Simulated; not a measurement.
# F2H4O2Si2: molecular dynamics, part 2 of 2

Purpose: to follow the molecule's vibrations and see whether its bonds hold. The start is relaxed first. Runs: 150 steps of 1 fs at constant energy, with velocities drawn for 700 K; 40 steps of 2 fs at constant energy, with velocities drawn for 2000 K. SMILES of the start: O[Si](F)(F)O[SiH3].

RKS BHLYP/def2-SVP. The steps go on from the part before.

### 6 What the atoms did

The trajectory, every 8 steps (energies from step 0):

| time (fs) | T (K) | potential energy change (meV/atom) | total energy change (meV/atom) |
| --- | --- | --- | --- |
| 0.0 | 700 | 0.0 | 0.00 |
| 8.0 | 323 | 39.2 | 0.25 |
| 16.0 | 453 | 25.7 | 0.12 |
| 24.0 | 255 | 46.4 | 0.39 |
| 32.0 | 447 | 26.6 | 0.41 |
| 40.0 | 490 | 22.2 | 0.46 |
| 48.0 | 425 | 28.8 | 0.38 |
| 56.0 | 444 | 26.8 | 0.30 |
| 64.0 | 280 | 43.9 | 0.53 |
| 72.0 | 417 | 29.9 | 0.66 |
| 80.0 | 479 | 23.7 | 0.79 |
| 88.0 | 423 | 29.5 | 0.86 |
| 96.0 | 386 | 33.4 | 0.85 |
| 104.0 | 186 | 54.2 | 1.03 |
| 112.0 | 451 | 26.6 | 0.93 |
| 120.0 | 304 | 42.1 | 1.15 |
| 128.0 | 514 | 20.1 | 0.96 |
| 136.0 | 354 | 36.9 | 1.09 |
| 144.0 | 258 | 46.9 | 1.21 |
| 150.0 | 344 | 37.9 | 1.12 |

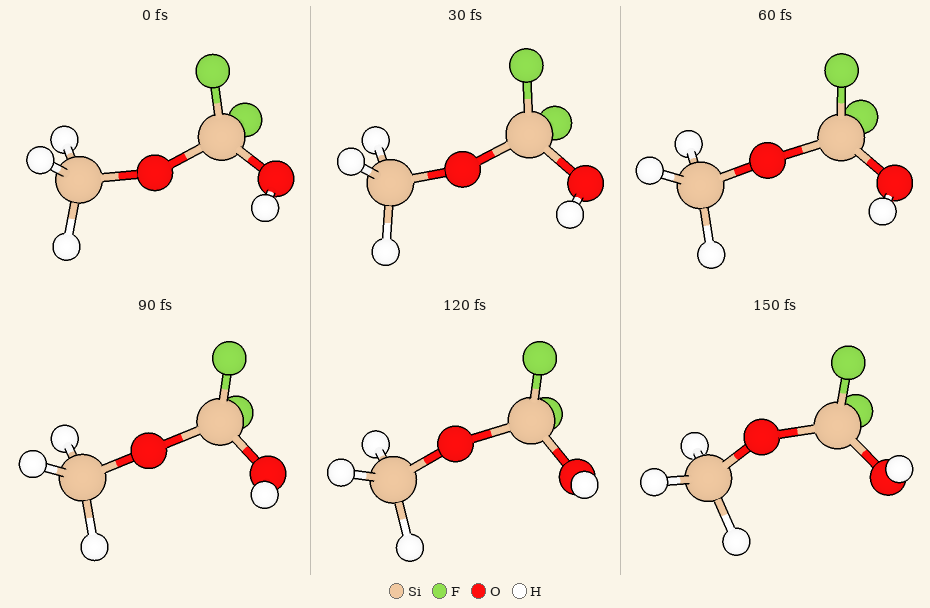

The system at six times, viewed from a free direction. Sticks join atoms within a bonding distance in each frame.

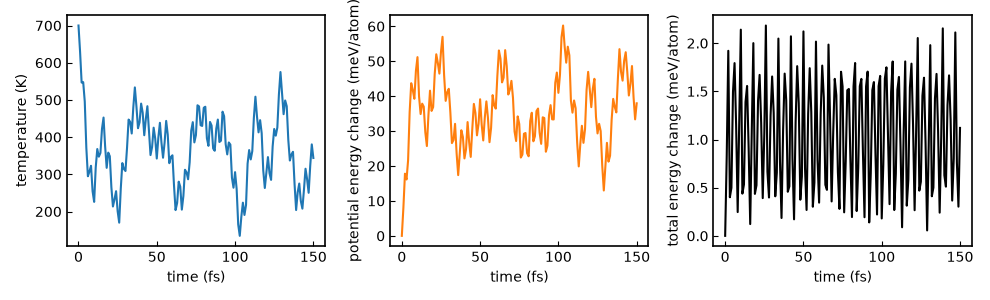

Traces against time; each panel has its own scale.

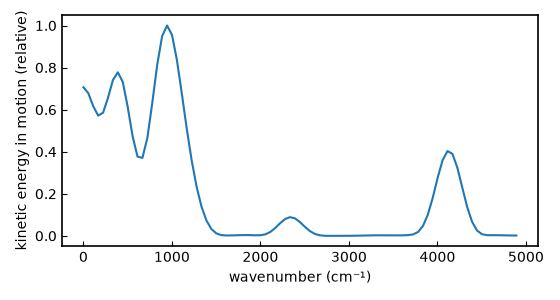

Power spectrum of the mass-weighted velocities; a run of 150 fs resolves no finer than about 440 cm⁻¹.

Maxima of the velocity power spectrum (cm⁻¹, relative height; resolution about 440 cm⁻¹): 390 (78), 950 (100), 2330 (9), 4110 (40).

### 7 Frames from the trajectory

Positions (Å) and forces (eV/Å):

```xyz
10
time_fs=19.0 T=358 dE=0.3577
Si    0.071    0.050    0.082    1.718   -0.564   -2.511
F     0.149    0.767    1.506   -0.010   -0.269   -0.512
O     1.496   -0.050   -0.802   -2.092    1.831    1.333
H     2.050   -0.786   -0.714    0.971   -1.393    0.289
F    -0.803    0.903   -0.939   -0.349    0.441    0.640
O    -0.523   -1.441    0.122   -1.106   -0.992    0.983
Si   -1.755   -2.571    0.451    0.143    0.899   -0.435
H    -1.573   -3.130    1.805    0.153   -0.064   -0.060
H    -3.085   -1.844    0.453    0.583   -0.371   -0.156
H    -1.699   -3.651   -0.599   -0.011    0.481    0.430
10
time_fs=38.0 T=424 dE=0.3023
Si    0.098    0.019    0.024   -2.365    0.094    1.805
F     0.174    0.786    1.447    0.103   -0.527   -0.857
O     1.449   -0.053   -0.749    4.073   -2.817   -0.558
H     2.038   -0.878   -0.650   -1.658    2.499   -0.316
F    -0.832    0.914   -0.893   -0.441    0.172   -0.009
O    -0.568   -1.444    0.285    1.352    1.774   -0.288
Si   -1.734   -2.548    0.405   -0.528   -1.334    0.507
H    -1.509   -3.275    1.682   -0.282    0.170   -0.036
H    -3.059   -1.965    0.258   -0.408    0.300    0.220
H    -1.611   -3.531   -0.658    0.154   -0.331   -0.468
10
time_fs=56.0 T=444 dE=0.2682
Si    0.065    0.021   -0.011    1.594   -0.728   -0.157
F     0.220    0.782    1.350    0.265    0.878    1.010
O     1.572   -0.090   -0.706   -1.312   -0.085    0.164
H     2.192   -0.823   -0.623   -0.702    0.407    0.106
F    -0.923    0.950   -0.843    0.259   -0.430   -0.374
O    -0.563   -1.396    0.429   -0.353   -0.434   -0.592
Si   -1.747   -2.585    0.370    0.632    0.889    0.462
H    -1.767   -3.344    1.636    0.258   -0.155   -0.105
H    -3.031   -1.899    0.313   -0.451    0.048   -0.318
H    -1.416   -3.383   -0.806   -0.189   -0.390   -0.197
10
time_fs=75.0 T=405 dE=0.3201
Si    0.082    0.011    0.009   -0.723    1.818    0.882
F     0.299    0.867    1.351   -0.110   -0.173   -0.220
O     1.526   -0.111   -0.693   -1.853    2.315   -1.375
H     1.976   -0.840   -0.404    2.074   -2.732    0.858
F    -0.962    0.901   -0.837    0.730   -0.691    0.082
O    -0.573   -1.375    0.458   -0.936   -1.328   -0.403
Si   -1.749   -2.586    0.329    0.029   -0.017   -0.981
H    -1.633   -3.470    1.493   -0.104    0.204    0.315
H    -3.130   -2.032    0.071    0.626    0.027    0.468
H    -1.537   -3.504   -0.859    0.268    0.577    0.373
10
time_fs=94.0 T=381 dE=0.3449
Si    0.069    0.039    0.111   -0.210   -0.432   -0.080
F     0.373    0.978    1.390   -0.521   -0.856   -0.647
O     1.408   -0.179   -0.740    2.955   -1.431    0.398
H     2.203   -0.749   -0.482   -2.382    1.634   -0.584
F    -0.935    0.786   -0.866   -0.061    0.476    0.202
O    -0.624   -1.398    0.400    1.315    1.750    0.816
Si   -1.724   -2.575    0.276   -0.673   -0.451    0.657
H    -1.693   -3.341    1.545    0.113   -0.272   -0.229
H    -3.056   -1.956    0.253   -0.268   -0.075   -0.385
H    -1.339   -3.340   -0.912   -0.268   -0.343   -0.148
10
time_fs=112.0 T=451 dE=0.2665
Si    0.079    0.054    0.134   -0.025   -0.634   -0.952
F     0.382    1.000    1.406   -0.297   -0.789   -0.797
O     1.388   -0.214   -0.807    1.707   -0.363    1.541
H     2.219   -0.562   -0.386   -1.655    0.708   -0.879
F    -0.931    0.759   -0.879   -0.021    0.490    0.395
O    -0.618   -1.361    0.498   -0.095    0.091    0.484
Si   -1.734   -2.585    0.245    0.874    0.191    0.428
H    -1.617   -3.510    1.394   -0.212    0.166    0.069
H    -3.045   -2.020    0.028   -0.642    0.295    0.213
H    -1.453   -3.374   -0.941    0.365   -0.155   -0.502
10
time_fs=131.0 T=462 dE=0.2663
Si    0.078   -0.006    0.066   -0.991    1.421    1.010
F     0.357    0.929    1.349    0.075   -0.284   -0.554
O     1.417   -0.199   -0.777   -3.318    0.386   -2.001
H     2.227   -0.334   -0.425    3.754   -0.638    1.644
F    -0.954    0.818   -0.858    0.495   -0.604    0.299
O    -0.629   -1.316    0.673   -0.864   -1.230   -0.712
Si   -1.710   -2.564    0.228    0.119    0.734   -0.097
H    -1.788   -3.575    1.298    0.297    0.026    0.030
H    -3.115   -2.036    0.081    0.630   -0.023   -0.089
H    -1.220   -3.168   -1.062   -0.197    0.211    0.468
10
time_fs=150.0 T=344 dE=0.3794
Si    0.032   -0.024    0.055    0.844   -0.954   -0.097
F     0.355    0.864    1.288    0.552    1.244    1.512
O     1.441   -0.216   -0.780    0.893   -0.168    1.803
H     2.253   -0.175   -0.188   -1.877   -0.134   -1.474
F    -0.957    0.817   -0.833   -0.551   -0.076   -0.643
O    -0.686   -1.322    0.739    1.397    1.685   -0.549
Si   -1.658   -2.506    0.223   -0.799   -1.030   -0.596
H    -1.604   -3.565    1.251   -0.240   -0.054   -0.125
H    -3.004   -1.906    0.015    0.041   -0.369    0.052
H    -1.097   -2.982   -1.073   -0.260   -0.145    0.117
```

Reading of run 1. The temperature starts at 700 K and averages 362 K in the second half, where it ranges from 135 to 575 K; a mean near half the start is what vibrations about a minimum give, since they share energy equally between motion and strain. The total energy strays from its start by at most 2.18 meV/atom, 5.8 % of the mean kinetic energy, which is poor: the step of 1 fs is too long for the fastest motion. The bonds all hold.

### 8 Run 2

40 steps of 2 fs at constant energy, with velocities drawn for 2000 K, starting from the last frame of an earlier run, with new velocities.

File input.yaml:

```yaml
crystal:
  periodic: [false, false, false]
  atoms:
    - { symbol: Si, position_ang: [0.032081, -0.023617, 0.054995] }
    - { symbol: F, position_ang: [0.35456, 0.864005, 1.288542] }
    - { symbol: O, position_ang: [1.440942, -0.216159, -0.780391] }
    - { symbol: H, position_ang: [2.252562, -0.174921, -0.187655] }
    - { symbol: F, position_ang: [-0.956546, 0.816747, -0.832703] }
    - { symbol: O, position_ang: [-0.68635, -1.32198, 0.738696] }
    - { symbol: Si, position_ang: [-1.658151, -2.505871, 0.223246] }
    - { symbol: H, position_ang: [-1.603674, -3.565031, 1.251326] }
    - { symbol: H, position_ang: [-3.003918, -1.905901, 0.014866] }
    - { symbol: H, position_ang: [-1.097003, -2.981603, -1.073361] }
basis:
  gaussian: { orbitals: def2-SVP }
hamiltonian:
  xc: { name: BHLYP }
md:
  timestep: 2.0
  n_steps: 40
  ensemble: nve
  temperature: 2000.0
  initial_velocities: maxwell_boltzmann
  seed: 57179
```

Launch:

```sh
> dft run input.yaml --threads 2 --pin off --max-ram 3072MiB --backend cpu --events-out ev --progress --plain --runs-dir out
```

The log of the run, cut to the lines that bear on the results:

```text
Warning: RAYON_NUM_THREADS=2 ignored (pool sized by the plan → 2); use --threads N
[...]
Functional definition: BHLYP
[...]
1110 factors; integrals over basis functions are off by at most 3.6e-4 eV
[...]
mean field -25338.49938783 eV, -931.1726774509 hartree, gradient 4.9e-5 eV, S^2 0.000000; 0 other end points of the search recorded, 0 dependent functions left out
[...]
reference -25338.49956189 eV, -931.1726838475 hartree; 33, 33 occupied and 79, 79 virtual orbitals, 1110 factors
md step     0: t =     0.00 fs  T =  2000.0 K  F+E_penalty+E_count = -25338.49938783 eV  E_kin = 2.068160 eV  conserved = -25336.43122784 eV  (25 SCF iters)
[...]
md step    10: t =    20.00 fs  T =  1740.2 K  F+E_penalty+E_count = -25338.21994437 eV  E_kin = 1.799549 eV  conserved = -25336.42039520 eV  (28 SCF iters)
[...]
Total energy: -25337.68839655 eV, -931.1428740712 hartree
Atom 0 at    -0.189083     0.040826     0.056146 Å, force    -0.748191     2.940864     2.932318 eV/Å
Atom 1 at     0.535408     0.890849     1.303847 Å, force    -1.113816    -1.533697    -1.320522 eV/Å
Atom 2 at     0.915770    -0.834268    -0.659154 Å, force     2.976090     0.829865    -2.176304 eV/Å
Atom 3 at     1.655179    -0.313812    -1.098025 Å, force    -1.596570    -1.374634     0.990433 eV/Å
Atom 4 at    -0.591007     1.374811    -0.807678 Å, force    -0.243931    -1.760858     0.335356 eV/Å
Atom 5 at    -1.328430    -1.022884     0.599376 Å, force     0.809127    -0.018112    -2.124800 eV/Å
Atom 6 at    -1.207598    -2.741180     0.231622 Å, force     1.180858     0.890468    -0.278873 eV/Å
Atom 7 at    -0.644311    -3.001791     1.580977 Å, force    -0.372037    -1.012331    -0.270760 eV/Å
Atom 8 at    -2.440347    -3.391786    -0.318418 Å, force     0.002450     0.471612     0.753731 eV/Å
Atom 9 at    -0.185268    -3.120128    -0.897914 Å, force    -0.893980     0.566825     1.159421 eV/Å
Dipole moment:     0.112294    -0.521027    -0.385379 e Å
```

Wall time 2.1 min (2 threads of Arm Neoverse V1, shared host); peak memory 0.26 GiB.

### 9 Frames and traces

The trajectory, every 3 steps (energies from step 0):

```
time (fs)  T (K)  potential energy change (meV/atom)  total energy change (meV/atom)
      0.0   2000                                 0.0                            0.00
      6.0   1299                                75.3                            2.79
     12.0   1179                                86.5                            1.55
     18.0   1800                                20.5                           -0.14
     24.0   1268                                78.9                            3.18
     30.0   1100                                91.8                           -1.32
     36.0   1514                                50.8                            0.57
     42.0   1275                                78.3                            3.32
     48.0   1359                                63.6                           -2.73
     54.0    991                               107.1                            2.70
     60.0   1013                               105.6                            3.61
     66.0   1550                                44.4                           -2.13
     72.0    844                               121.4                            1.87
     78.0    951                               110.5                            2.00
     80.0   1238                                81.1                            2.36
```

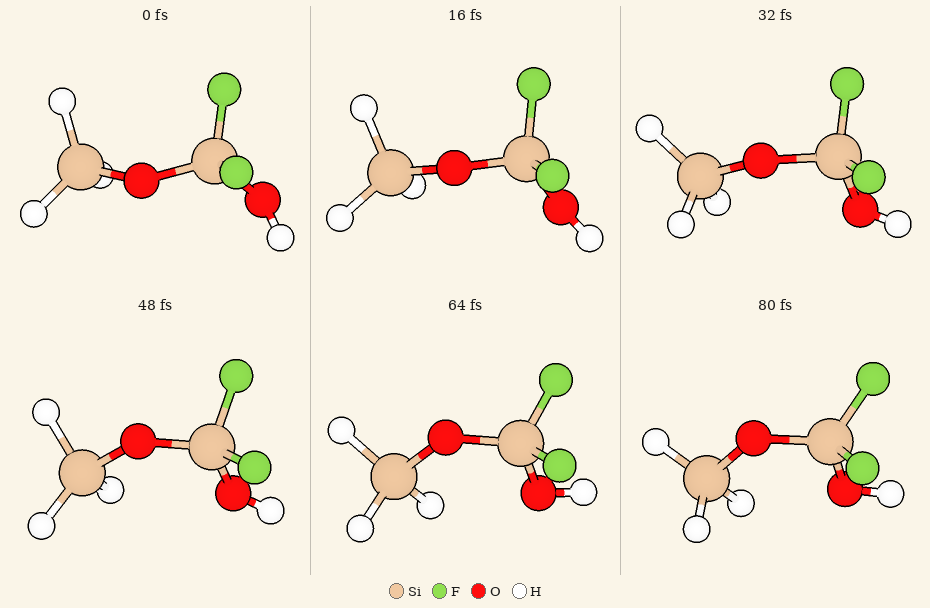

Six frames of the run, seen from a chosen angle. Sticks join atoms within a bonding distance in each frame.

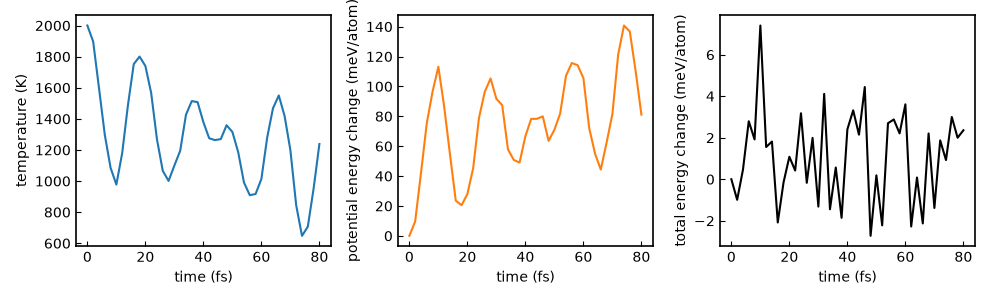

Time series of the run, each on its own scale.

### 10 Positions and forces

Extended XYZ, with forces in eV/Å:

```xyz
10
time_fs=10.0 T=977 dE=1.1316
Si    0.042   -0.036    0.006   -2.041    5.436    3.175
F     0.444    0.924    1.329   -0.491   -1.129   -1.869
O     1.386   -0.367   -0.660   -1.787   -1.141   -3.281
H     2.235   -0.313   -0.391    3.823    0.382    1.288
F    -1.044    0.897   -0.807    1.720   -1.183    0.317
O    -0.795   -1.188    0.631   -0.074   -1.940    1.644
Si   -1.590   -2.565    0.253    0.265   -0.157   -4.252
H    -1.507   -3.838    0.982   -0.215    0.492    0.742
H    -2.772   -1.909   -0.327   -1.024   -0.726    0.802
H    -0.999   -2.950   -1.175   -0.177   -0.034    1.433
10
time_fs=20.0 T=1740 dE=0.2794
Si    0.007    0.093    0.052    1.328   -1.985    0.528
F     0.514    0.943    1.296   -0.088    0.436   -0.098
O     1.396   -0.560   -0.645    0.164    1.561    0.608
H     2.331   -0.278   -0.418   -2.442   -0.385   -0.414
F    -1.060    0.931   -0.773    0.789    0.429   -0.518
O    -0.895   -1.136    0.600   -0.074   -0.751   -0.218
Si   -1.539   -2.625    0.184   -1.855   -0.115    1.669
H    -1.563   -3.662    1.298    0.575    0.706   -0.275
H    -3.086   -2.551    0.011    1.351    0.319   -0.421
H    -0.773   -3.171   -0.898    0.253   -0.216   -0.862
10
time_fs=30.0 T=1100 dE=0.9176
Si   -0.004    0.162    0.109   -1.071   -6.782   -1.849
F     0.585    0.986    1.264    0.640    1.471    1.537
O     1.320   -0.693   -0.627   -1.562    3.029    1.205
H     2.095   -0.136   -0.445   -0.127   -0.714   -0.415
F    -1.032    0.981   -0.762    0.550    1.064   -0.558
O    -1.000   -1.128    0.562    0.799    1.724   -1.414
Si   -1.507   -2.689    0.142    0.772    1.078    3.465
H    -1.196   -3.123    1.538   -0.171   -1.063   -0.390
H    -2.933   -2.985   -0.006   -0.288    0.484   -0.578
H    -0.673   -3.330   -0.820    0.457   -0.291   -1.003
10
time_fs=40.0 T=1379 dE=0.6663
Si   -0.038    0.052    0.122   -0.938    4.735    1.140
F     0.671    1.078    1.281   -1.639   -2.042   -1.845
O     1.149   -0.689   -0.562   -0.136   -1.730   -0.998
H     1.970   -0.313   -0.697    2.400    1.030   -0.435
F    -0.970    1.074   -0.772    1.543   -0.576    0.713
O    -1.076   -1.062    0.458   -1.799   -3.044    0.746
Si   -1.445   -2.733    0.180    2.534    0.980   -1.083
H    -0.924   -3.345    1.420   -0.661   -0.286   -0.009
H    -2.758   -2.908   -0.391   -0.913    0.112    0.578
H    -0.632   -3.366   -1.015   -0.389    0.822    1.194
10
time_fs=50.0 T=1316 dE=0.7093
Si   -0.106    0.056    0.164    0.641    2.017   -0.124
F     0.683    1.084    1.226   -1.770   -1.936   -0.697
O     1.080   -0.709   -0.562    2.662   -0.565   -1.628
H     1.944   -0.516   -1.016   -2.129   -0.054    1.263
F    -0.841    1.147   -0.754    0.074   -0.273    0.260
O    -1.220   -1.114    0.391    1.402    1.672    1.958
Si   -1.344   -2.743    0.211   -1.859   -0.779   -2.149
H    -1.204   -3.805    1.248    0.300    0.726    0.303
H    -2.826   -2.701   -0.217    0.972   -0.677    0.270
H    -0.447   -3.073   -0.954   -0.292   -0.131    0.543
10
time_fs=60.0 T=1013 dE=1.0563
Si   -0.158    0.115    0.197    0.594   -5.881   -3.506
F     0.622    1.008    1.150    1.083    1.331    3.403
O     1.060   -0.779   -0.601   -3.578   -0.312    2.413
H     1.726   -0.427   -1.115    1.858    1.296   -1.304
F    -0.710    1.216   -0.732   -1.522    1.333   -1.536
O    -1.301   -1.096    0.431    2.020    2.034    0.966
Si   -1.282   -2.765    0.197   -2.965    0.268    1.996
H    -1.211   -3.712    1.369    0.775    0.691    0.005
H    -2.754   -3.002   -0.001    0.516   -0.040   -0.833
H    -0.290   -2.997   -0.736    1.219   -0.720   -1.604
10
time_fs=70.0 T=1199 dE=0.8149
Si   -0.180    0.036    0.132    0.936    3.587   -0.327
F     0.586    0.966    1.207   -0.491   -0.901    0.576
O     0.964   -0.816   -0.601    1.317    0.994   -1.453
H     1.496   -0.140   -1.063    0.082   -1.139    0.224
F    -0.641    1.327   -0.768   -0.233   -1.522    0.092
O    -1.285   -0.986    0.529   -1.756   -3.372   -0.325
Si   -1.261   -2.786    0.200    2.276    2.344    0.820
H    -0.688   -3.127    1.526   -0.699   -0.579   -0.091
H    -2.445   -3.359   -0.373   -1.085    0.097    0.291
H    -0.204   -3.205   -0.782   -0.346    0.492    0.191
10
time_fs=80.0 T=1238 dE=0.8112
Si   -0.189    0.041    0.056   -0.748    2.941    2.932
F     0.535    0.891    1.304   -1.114   -1.534   -1.321
O     0.916   -0.834   -0.659    2.976    0.830   -2.176
H     1.655   -0.314   -1.098   -1.597   -1.375    0.990
F    -0.591    1.375   -0.808   -0.244   -1.761    0.335
O    -1.328   -1.023    0.599    0.809   -0.018   -2.125
Si   -1.208   -2.741    0.232    1.181    0.890   -0.279
H    -0.644   -3.002    1.581   -0.372   -1.012   -0.271
H    -2.440   -3.392   -0.318    0.002    0.472    0.754
H    -0.185   -3.120   -0.898   -0.894    0.567    1.159
```

Reading of run 2. The temperature starts at 2000 K and averages 1152 K in the second half, where it ranges from 648 to 1550 K. The total energy strays from its start by at most 7.40 meV/atom, 5.6 % of the mean kinetic energy, which is poor: the step of 2 fs is too long for the fastest motion. No bond forms or breaks.

### 11 Outcome

What follows sums up all 2 parts.

| quantity | value |
| --- | --- |
| relaxation of the start | 24 moves, 0.399 eV lower |
| run 1: length | 150 steps of 1 fs |
| run 1: temperature, first and last step | 700 and 344 K |
| run 1: temperature, second half | mean 362 K, from 135 to 575 K |
| run 1: potential energy, second half | +36 meV/atom from this run's first step |
| run 1: largest change of the total energy | 2.18 meV/atom |
| run 1: bonds formed or broken | 0 |
| run 2: length | 40 steps of 2 fs |
| run 2: temperature, first and last step | 2000 and 1238 K |
| run 2: temperature, second half | mean 1152 K, from 648 to 1550 K |
| run 2: potential energy, second half | +89 meV/atom from this run's first step |
| run 2: largest change of the total energy | 7.40 meV/atom |
| run 2: bonds formed or broken | 0 |

Mean temperatures of the second halves: 362 K, 1152 K. No bond formed or broke in any run. 80 fs on 10 atoms is far too short and small for converged averages. The nuclei move classically, without zero-point motion, which matters most for hydrogen.
